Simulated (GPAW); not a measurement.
## Property calculation, with input and output: C2F2O

The run: property calculation of C2F2O. Method and program: BLYP/dzp, RKS, dispersion TS, scalar-relativistic datasets (GPAW 26.7.0).

The geometry comes from this level: GFN2-xTB.

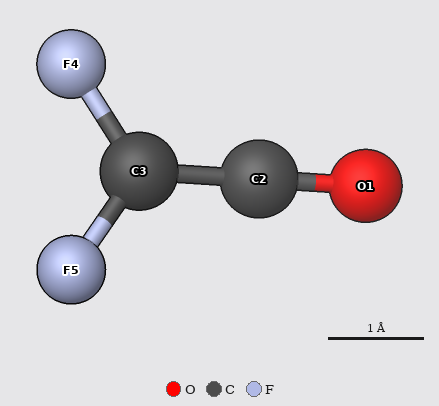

Fig. 1: The structure (ball-and-stick view, seen at a tilt; atoms are numbered from 1 in the order of the input).

Input file (sp.py):
```python
from ase import Atoms
from ase.calculators.vdwcorrection import vdWTkatchenko09prl
from gpaw import GPAW, setup_paths
from gpaw.analyse.hirshfeld import HirshfeldPartitioning
from gpaw.analyse.vdwradii import vdWradii
from gpaw.atom.configurations import parameters
from gpaw.atom.generator import Generator
from gpaw.mpi import world

molecule = Atoms(['O', 'C', 'C', 'F', 'F'],
    positions=[[  0.745620,  -0.901860,   1.634620],
               [  0.314460,  -0.380840,   0.689950],
               [ -0.170060,   0.205740,  -0.373410],
               [ -1.018650,  -0.384370,  -1.223640],
               [  0.128630,   1.461330,  -0.727510]])
molecule.set_cell([10.0, 10.0, 10.0])
molecule.center()

for symbol in ['C', 'F', 'O']:
    Generator(symbol, xcname='BLYP', scalarrel=True, nofiles=True, txt=None).run(**parameters[symbol])
setup_paths.insert(0, '.')

calculator = GPAW(mode='lcao',
                  maxiter=150,
                  basis='dzp',
                  xc='BLYP',
                  legacy_gpaw=True,
                  h=0.16,
                  txt='c2f2o.txt')
molecule.calc = vdWTkatchenko09prl(HirshfeldPartitioning(calculator), vdWradii(molecule.get_chemical_symbols(), 'PBE', world=world))

energy = molecule.get_potential_energy()
print(f'Energy = {energy:.5f} eV')
forces = molecule.get_forces()
print('Forces (eV/Ang)')
for symbol, f in zip(molecule.symbols, forces):
    print(f'{symbol:2} {f[0]:9.4f} {f[1]:9.4f} {f[2]:9.4f}')
```

Machine: 1 thread of Intel Xeon (Sapphire Rapids), 64 GiB of memory available, shared host.

Launched with:
```bash
OMP_NUM_THREADS=1 python sp.py
```

The program's output:
```
Energy = -26.72054 eV
Forces (eV/Ang)
O     1.4361   -1.7094    3.0916
C    -0.7113    0.8664   -1.5750
C    -0.4015    0.4905   -0.8871
F    -0.6845   -0.6450   -0.5185
F     0.4094    1.0531   -0.0951
```

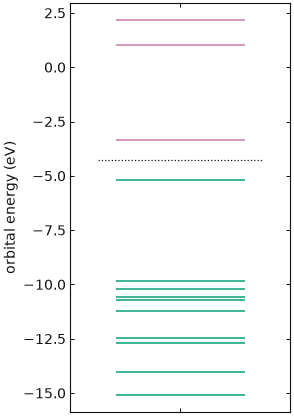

Fig. 2: Orbital energies near the frontier; the dotted line parts filled from empty levels, and levels within 0.02 eV of each other stand side by side. Highest filled −5.19 eV, lowest empty −3.37 eV, 1.82 eV apart.

Results in brief:

| quantity | value |
| --- | --- |
| outcome | converged |
| energy relative to the program's reference atoms | −26.7205 eV |
| dispersion energy | −0.007993 hartree |
| basis functions | 65 |
| largest force | 3.813 eV/Å |
| HOMO | −5.19 eV |
| LUMO | −3.37 eV |
| dipole moment | 0.13 D |
| wall time | 13 s |
| peak memory | 0.64 GiB |

The record of the run, not the program, notes: datasets made with stock radii, not tested.
